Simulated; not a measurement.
```sh
dft run in.yaml --threads 2 --pin off --events-out ev --progress --plain --max-ram 4352MiB
```

```yaml
crystal:
  periodic: [false, false, false]
  atoms:
    - {symbol: C, position_ang: [0.532164, 0.452647, -0.145282]}
    - {symbol: N, position_ang: [0.345609, -0.953793, -0.231785]}
    - {symbol: Si, position_ang: [-1.004553, -1.810184, 0.169580]}
    - {symbol: H, position_ang: [-1.998813, -0.647063, 0.662838]}
    - {symbol: H, position_ang: [0.782845, 0.895999, -1.127121]}
    - {symbol: H, position_ang: [-0.351122, 1.007701, 0.240233]}
    - {symbol: H, position_ang: [1.383851, 0.715612, 0.509613]}
basis:
  gaussian: {orbitals: "def2-TZVPPD.json"}
total_charge: -1
hamiltonian: {xc: pbe, dispersion: d4}
```

Describe the molecule in this file.

Formula CH4NSi(-). The point group is Cs. Coordination: 1 C tetrahedral; 1 N bent; 1 Si bent.

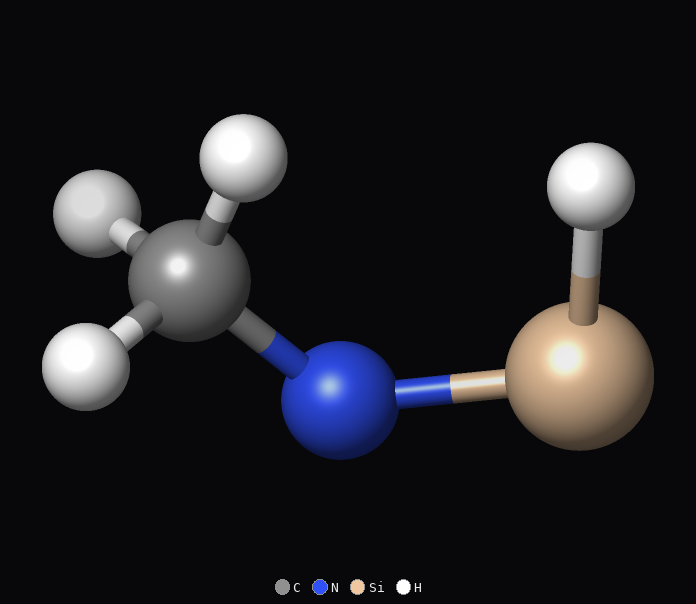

Timing: the PBE-D4/def2-TZVPPD run behind this (7 atoms in its input) took 2.1 s of wall time on 2 threads of Arm Neoverse V1. The host was shared with other jobs. The program was a development build.
